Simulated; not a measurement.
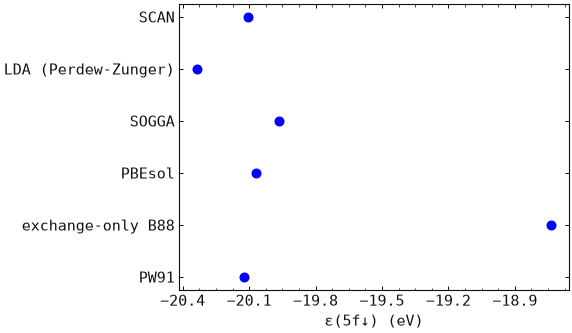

System: Md²⁺ (Z = 101, 99 electrons), configuration [Rn] 5f13 (high spin). All runs are scalar-relativistic, spin-polarised and spherical, computed with the in-house radial solver. The plot shows the eigenvalue (eV) of the 5f down orbital by 6 methods.

Rank the methods.

The deepest is LDA (Perdew-Zunger) (−20.34) and the shallowest exchange-only B88 (−18.74), a spread of 1.60 eV. In order (eV): LDA (Perdew-Zunger) (−20.34), PW91 (−20.12), SCAN (−20.10), PBEsol (−20.07), SOGGA (−19.96), exchange-only B88 (−18.74).

Time and hardware: 6 timed runs behind this took 0.31 to 0.34 s of wall time each (median 0.34 s), on one thread of Arm Neoverse V2. The hosts were shared with other jobs.
